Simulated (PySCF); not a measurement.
# C₄H₈O₃Si (SMILES C=C(OC)C(=O)O[SiH3]): what the fields show

Input file:

```
{"job": {"kind": "nmr", "xc": "PBE0", "basis": "pcSseg-1"}, "charge": 0, "multiplicity": 1}
C     -1.810307     0.931603    -0.577586
C     -0.765020     0.232759    -0.131630
O     -0.775453    -0.874532     0.648192
C     -2.032492    -1.365323     1.049939
C      0.615592     0.667432    -0.498724
O      0.847314     1.629777    -1.188150
O      1.564927    -0.097229     0.000581
Si     3.175604     0.201238    -0.279679
H     -1.621216     1.792229    -1.191737
H     -2.833272     0.686790    -0.360156
H     -1.828994    -2.244251     1.658285
H     -2.574382    -0.623586     1.645190
H     -2.640446    -1.649498     0.185194
H      3.518538     1.512264     0.258995
H      3.432754     0.122054    -1.712885
H      3.719255    -0.912782     0.482759
```

Run with:

```sh
OMP_NUM_THREADS=1 python probes_run.py task.json out
```

Geometry: GFN2-xTB.

The calculation used PySCF, PBE0/pcSseg-1, SCF density, gas phase, non-relativistic.

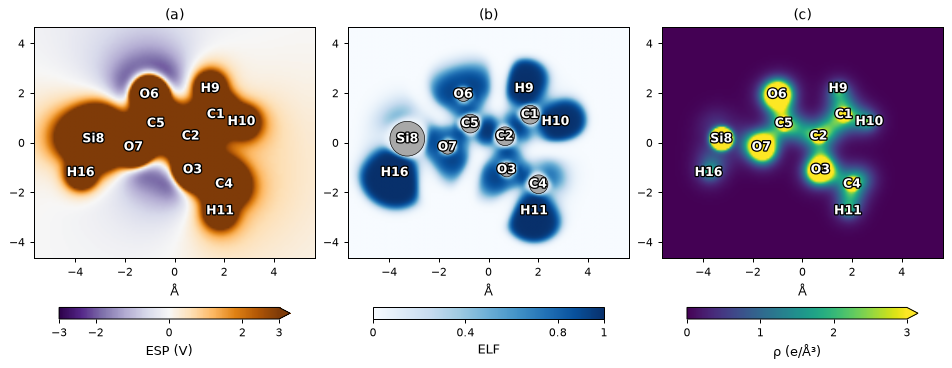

Figure 1. (a) electrostatic potential; (b) ELF; (c) total electron density on the plane of atoms O6, C5 and O7. Grey discs cover the atomic cores in the ELF map.

### What does the map show?

- The section cuts through C, O, Si and H sites.
- C–O (1.21 Å): the density is about 3.3 e/Å³ at the midpoint; the ELF peaks at about 0.85 between the atoms: a short, multiple covalent bond.
- C–C (1.33 Å): ρ is about 2.3 e/Å³ halfway; the ELF peaks at about 0.95 between the atoms: a multiple bond.
- Si–O (1.66 Å): ρ at the midpoint is about 1.1 e/Å³; the ELF peaks at about 0.90 between the atoms: a polar covalent bond.
- C–H (1.07 Å): ρ at the midpoint is about 2.1 e/Å³; the ELF climbs to about 1 towards the hydrogen, as it does in any bond to H: a covalent bond by its length.
- C–O (1.32 Å): ρ is about 2.5 e/Å³ halfway; the ELF peaks at about 0.90 between the atoms: a shared but strongly polarised pair.
- The ELF also peaks beside O3, O7 and O6, away from the bonds: lone-pair regions.
- In this plane, outside the dense part of the molecule, the potential is most negative (−2.0 V) near O6.

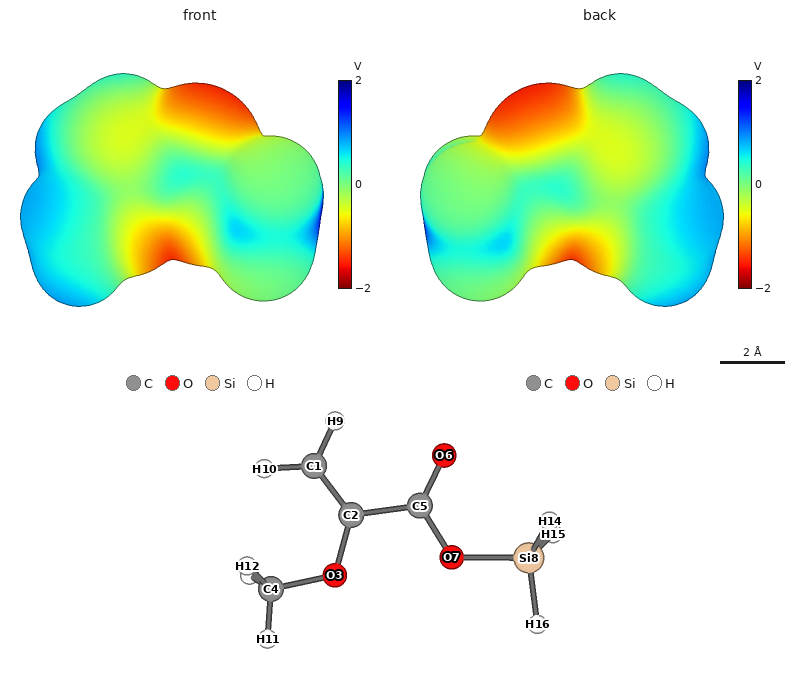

Figure 2. The molecular electrostatic potential painted on the density surface at 0.001 e/bohr³, seen from the front and from behind; the colour scale runs from red (negative) to blue (positive). The bare structure is drawn below in the same view.

### Describe the electrostatic potential map.

The most negative region (about −1.5 V) lies over O3 and O6, the most positive (about +1.3 V) over Si8.

### How polar is the molecule by this calculation?

Its dipole moment is 2.38 D.

Cost: the PBE0/pcSseg-1 NMR shielding run behind this (16 atoms in its input) took 58 s of wall time on one thread of Arm Neoverse N1, with a peak memory of 0.83 GiB. The host was shared with other jobs, which can slow a run.
